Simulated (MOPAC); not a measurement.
# BH3S3 (SMILES SB(S)S): PM7

Aim: the adiabatic ionisation energy of BH3S3 at PM7, from 2 runs. 

The results are computed with MOPAC 23.2.5.

1 further run of the same task is left out (set aside as unsound or not needed).

## Step 1: The system as given

BH3S3: 7 atoms, total charge 0, spin state singlet. As SMILES, `SB(S)S`. All atoms were displaced at random from a relaxed shape. The run starts from this shape.

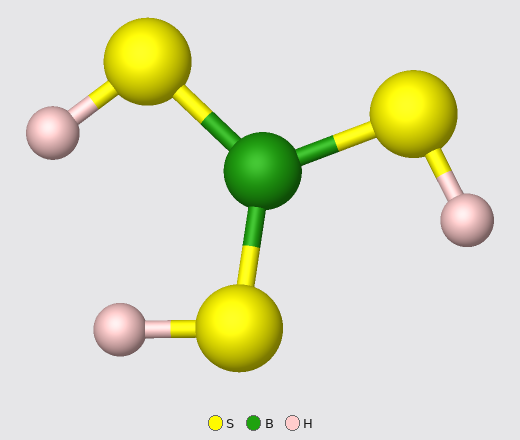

Viewed from a chosen angle; sulfur yellow, boron green, hydrogen pink.

## Step 2: A geometry optimisation at PM7

The input, job.mop:

```
MULLIK BONDS CYCLES=300 GNORM=0.01 DISP PM7 AUX(PRECISION=6) THREADS=1
BH3S3 optimise
SB(S)S
S     -1.513904     1.387187     0.412001
B     -0.191696     0.171239     0.196760
S      0.616090    -0.373728     1.707943
S      0.242698    -0.353108    -1.471428
H     -1.816003     1.502677    -0.897176
H      1.502109    -1.216251     1.180824
H      1.233336    -1.195226    -1.166577
```

Started as:

```bash
mopac job.mop
```

job.out (excerpt; [...] marks lines left out):

```text
MOPAC v23.2.5
PM7 CALCULATION RESULTS
[...]
 *  GNORM      - EXIT WHEN GRADIENT NORM DROPS BELOW 0.010
[...]
           Empirical Formula: H3 S3 B  =     7 atoms
      MOLECULAR POINT GROUP   :   Cs
[...]
 CYCLE:     1 TIME:   0.004 TIME LEFT:  2.00D  GRAD.:    26.801 HEAT: -28.65430
[...]
 CYCLE:    54 TIME:   0.004 TIME LEFT:  2.00D  GRAD.:     0.023 HEAT: -31.61871
[...]
     SCF FIELD WAS ACHIEVED
[...]
                              SUM =        -31.61871 KCAL/MOL = FINAL HEAT OF FORMATION
          TOTAL ENERGY            =       -629.19500 EV
          ELECTRONIC ENERGY       =      -1709.23242 EV
          CORE-CORE REPULSION     =       1080.03741 EV
          COSMO AREA              =        131.63 SQUARE ANGSTROMS
          COSMO VOLUME            =        123.47 CUBIC ANGSTROMS
          GRADIENT NORM           =          0.02292          =       0.00866 PER ATOM
          IONIZATION POTENTIAL    =          9.232138 EV
          HOMO LUMO ENERGIES (EV) =         -9.232 -2.123
          NO. OF FILLED LEVELS    =         12
          MOLECULAR WEIGHT        =        110.0137         POINT GROUP:  Cs
[...]
                             CARTESIAN COORDINATES
   1    S       -1.512664890     1.379692031     0.413420182
   2    B       -0.170164374     0.169683708     0.181695302
   3    S        0.604432357    -0.363359068     1.740578564
   4    S        0.251570876    -0.367128121    -1.505350295
   5    H       -1.947050522     1.642168376    -0.831351065
   6    H        1.548347119    -1.237775601     1.360296091
   7    H        1.256347874    -1.245235826    -1.363284972
           Empirical Formula: H3 S3 B  =     7 atoms
      MOLECULAR POINT GROUP   :   Cs
[...]
              NET ATOMIC CHARGES AND DIPOLE CONTRIBUTIONS
  ATOM NO.   TYPE          CHARGE      No. of ELECS.   s-Pop       p-Pop       d-Pop
    1          S          -0.147949        6.1479     1.87595     4.15702     0.11498
    2          B           0.046683        2.9533     0.60865     2.34466
    3          S          -0.171698        6.1717     1.87585     4.17693     0.11892
    4          S          -0.222739        6.2227     1.87516     4.22757     0.12001
    5          H           0.171347        0.8287     0.82865
    6          H           0.158077        0.8419     0.84192
    7          H           0.166279        0.8337     0.83372
 DIPOLE           X         Y         Z       TOTAL
 POINT-CHG.     0.846    -0.833    -0.818     1.442
 HYBRID         0.525    -0.513    -0.492     0.884
 SUM            1.371    -1.346    -1.310     2.326
[...]
 * JOB ENDED NORMALLY *
[...]
```

Run time: 0.14 s. Hardware: 1 thread of Intel Xeon 6975P-C (Granite Rapids), shared host.

Step by step:

```csv
step,energy from the first frame kept (eV),largest force (eV/Å)
0,0.0000,0.5080
3,-0.0805,0.8686
6,-0.1177,0.1967
9,-0.1263,0.0591
12,-0.1280,0.0287
15,-0.1282,0.0198
18,-0.1284,0.0114
21,-0.1285,0.0131
24,-0.1285,0.0042
27,-0.1285,0.0027
30,-0.1285,0.0054
33,-0.1285,0.0009
36,-0.1285,0.0007
39,-0.1285,0.0008
42,-0.1285,0.0008
45,-0.1285,0.0008
48,-0.1285,0.0008
51,-0.1285,0.0008
53,-0.1285,0.0008
```

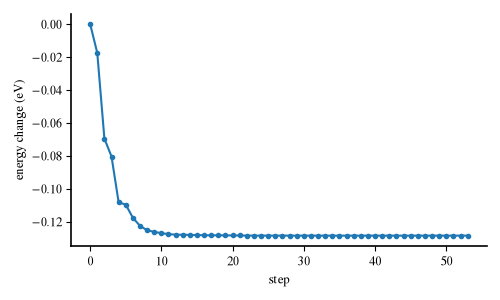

Energy along the run.

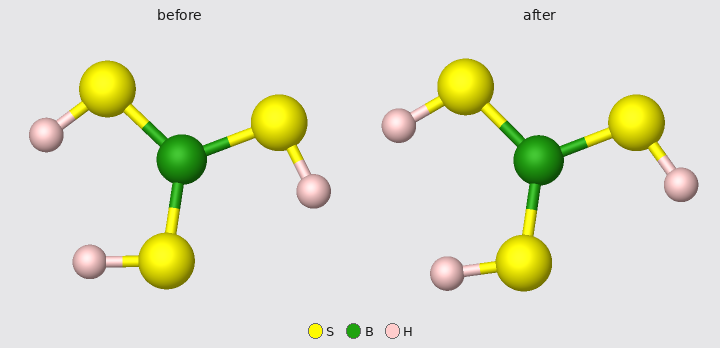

Before and after, at one scale.

After the run. Bond lengths: S1–B2 1.822 Å, B2–S3 1.821 Å, B2–S4 1.820 Å, S1–H5 1.344 Å, S3–H6 1.342 Å, S4–H7 1.342 Å. Angles: S1–B2–S3 113.5°, S1–B2–S4 119.0°, S3–B2–S4 127.5°, B2–S1–H5 104.5°, B2–S3–H6 104.3°, B2–S4–H7 105.6°.

## Step 3: The doublet cation: a geometry optimisation at PM7

The input, job.mop:

```
PM7 CYCLES=300 DISP GNORM=0.05 UHF DOUBLET CHARGE=1 AUX(PRECISION=9) THREADS=1
BH3S3 charge 1

S     -1.512665 +1     1.379692 +1     0.413420 +1
B     -0.170164 +1     0.169684 +1     0.181695 +1
S      0.604432 +1    -0.363359 +1     1.740579 +1
S      0.251571 +1    -0.367128 +1    -1.505350 +1
H     -1.947051 +1     1.642168 +1    -0.831351 +1
H      1.548347 +1    -1.237776 +1     1.360296 +1
H      1.256348 +1    -1.245236 +1    -1.363285 +1
```

Started as:

```bash
mopac job.mop
```

job.out (excerpt; [...] marks lines left out):

```text
MOPAC v23.2.5
PM7 CALCULATION RESULTS
[...]
 *  GNORM      - EXIT WHEN GRADIENT NORM DROPS BELOW 0.050
[...]
           Empirical Formula: H3 S3 B  =     7 atoms
      MOLECULAR POINT GROUP   :   Cs
[...]
 CYCLE:     1 TIME:   0.008 TIME LEFT:  2.00D  GRAD.:    15.745 HEAT:  173.6738
[...]
 CYCLE:    27 TIME:   0.004 TIME LEFT:  2.00D  GRAD.:     0.045 HEAT:  173.1162
[...]
     SCF FIELD WAS ACHIEVED
[...]
                              SUM =        173.11619 KCAL/MOL = FINAL HEAT OF FORMATION
          TOTAL ENERGY            =       -620.31661 EV
          ELECTRONIC ENERGY       =      -1700.42241 EV
          CORE-CORE REPULSION     =       1080.10580 EV
          COSMO AREA              =        131.35 SQUARE ANGSTROMS
          COSMO VOLUME            =        122.93 CUBIC ANGSTROMS
          GRADIENT NORM           =          0.04476          =       0.01692 PER ATOM
          IONIZATION POTENTIAL    =         13.481146 EV
          ALPHA SOMO LUMO (EV)    =        -13.742 -6.995
          BETA  SOMO LUMO (EV)    =        -13.481 -8.430
          NO. OF ALPHA ELECTRONS  =         12
          NO. OF BETA  ELECTRONS  =         11
          MOLECULAR WEIGHT        =        110.0137         POINT GROUP:  Cs
[...]
              NET ATOMIC CHARGES AND DIPOLE CONTRIBUTIONS
  ATOM NO.   TYPE          CHARGE      No. of ELECS.   s-Pop       p-Pop       d-Pop
    1          S           0.393845        5.6062     1.85864     3.61207     0.13545
    2          B          -0.127371        3.1274     0.55538     2.57199
    3          S           0.247343        5.7527     1.86014     3.75546     0.13705
    4          S          -0.022083        6.0221     1.86791     4.02267     0.13150
    5          H           0.163709        0.8363     0.83629
    6          H           0.163294        0.8367     0.83671
    7          H           0.181263        0.8187     0.81874
 DIPOLE           X         Y         Z       TOTAL
 POINT-CHG.    -0.359     0.452     1.305     1.427
 HYBRID         0.683    -0.671    -0.704     1.188
 SUM            0.323    -0.220     0.601     0.717
[...]
                    (S**2)  =    0.974345
[...]
 * JOB ENDED NORMALLY *
[...]
```

It took 0.12 s on 1 thread of Intel Xeon 6975P-C (Granite Rapids), shared host.

Steps, from the record of the run:

| step | energy from the first frame kept (eV) | largest force (eV/Å) |
| --- | --- | --- |
| 0 | 0.0000 | 0.4487 |
| 2 | -0.0076 | 0.3862 |
| 4 | -0.0175 | 0.1586 |
| 6 | -0.0226 | 0.1373 |
| 8 | -0.0236 | 0.0345 |
| 10 | -0.0241 | 0.0206 |
| 12 | -0.0241 | 0.0094 |
| 14 | -0.0241 | 0.0094 |
| 16 | -0.0242 | 0.0091 |
| 18 | -0.0242 | 0.0030 |
| 20 | -0.0242 | 0.0035 |
| 22 | -0.0242 | 0.0034 |
| 24 | -0.0242 | 0.0016 |
| 26 | -0.0242 | 0.0011 |

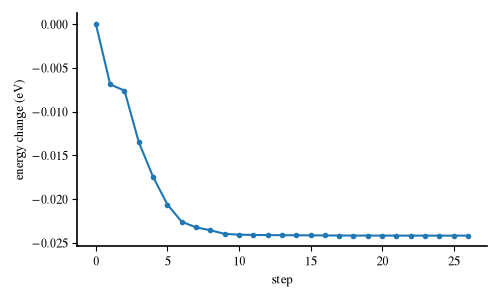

Energy along the run.

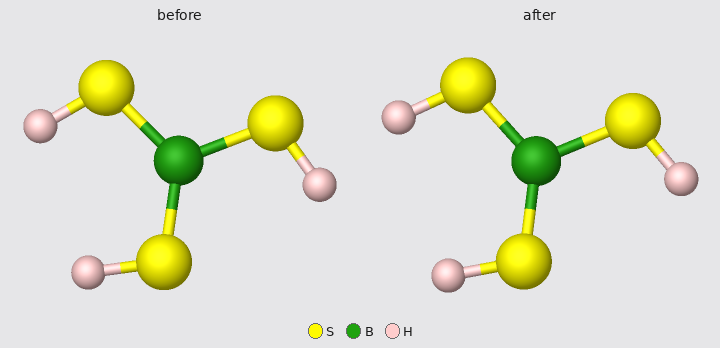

Before and after, at one scale.

After the run. Bond lengths: S1–B2 1.840 Å, B2–S3 1.808 Å, B2–S4 1.795 Å, S1–H5 1.344 Å, S3–H6 1.344 Å, S4–H7 1.346 Å. Angles: S1–B2–S3 109.2°, S1–B2–S4 119.3°, S3–B2–S4 131.5°, B2–S1–H5 107.0°, B2–S3–H6 106.9°, B2–S4–H7 107.2°.

## Step 4: Results

At PM7:

| quantity | value |
| --- | --- |
| run 1, PM7: total energy at the end | -23.12249 Eh |
| run 1, PM7: dipole moment | 2.33 D |
| run 1, PM7: HOMO energy | -9.23 eV |
| run 1, PM7: LUMO energy | -2.12 eV |
| run 1, PM7: HOMO–LUMO gap | 7.11 eV |
| run 1, PM7: dispersion energy | -1.58 kJ/mol |
| run 1, PM7: heat of formation | -31.6 kcal/mol |
| doublet cation: total energy at the end | -22.79621 Eh |
| doublet cation: HOMO energy (over α and β) | -13.48 eV |
| doublet cation: LUMO energy (over α and β) | -8.43 eV |
| doublet cation: dispersion energy | -1.60 kJ/mol |
| doublet cation: heat of formation | 173.1 kcal/mol |
| doublet cation: ⟨S²⟩ | 0.974 |
| adiabatic ionisation energy (to the doublet cation, no zero-point term) | 8.878 eV |

**Reading.** The adiabatic ionisation energy (to the doublet cation, no zero-point term) is 8.88 eV (205 kcal/mol). The optimisation (run 1, PM7) took 53 steps and changed the energy by -0.129 eV. ⟨S²⟩ (doublet cation) is 0.97 where a pure doublet has 0.75: the reference is spin-contaminated. The optimisation (doublet cation) took 26 steps and changed the energy by -0.024 eV.
